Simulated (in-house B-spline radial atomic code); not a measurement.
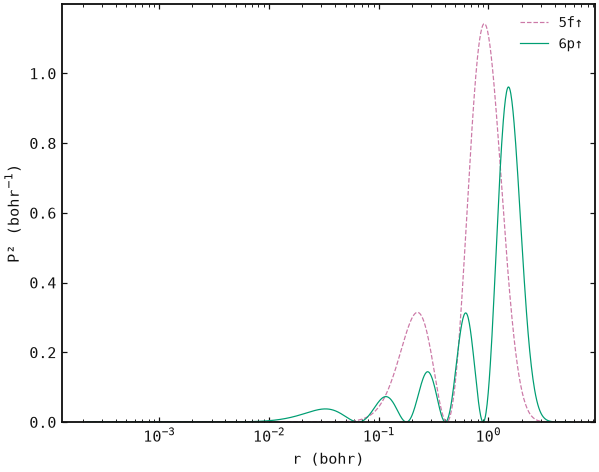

The Np⁸⁺ ion; electrons: [Xe] 4f14 5d10 5f1 6s2 6p4 (high spin). Level of theory: non-relativistic B3LYP, spin-polarised, spherical density, exact exchange averaged over the configuration, point nucleus, basis-set limit. Computed with an in-house B-spline radial code.

```
Z = 93
electrons = 85.0
configuration = [Xe] 4f14 5d10 5f1 6s2 6p4
hamiltonian = nr
method = b3lyp
spin_polarised = True
exact_exchange = averaged over the configuration
```

Launched within a batch that task.json describes:
```bash
python run_scf.py task.json out
```

The plot shows the radial probability densities P² of 6p up and 5f up.

> What does the plot show?

5f up: outer maximum at 0.916 bohr, ⟨r⟩ = 1.07 bohr, 1 node, eigenvalue −116.1 eV; 6p up: outer maximum at 1.52 bohr, ⟨r⟩ = 1.60 bohr, 4 nodes, eigenvalue −115.0 eV.

Time and hardware: the run behind this needed 0.33 s of wall time on one thread (processor not recorded).
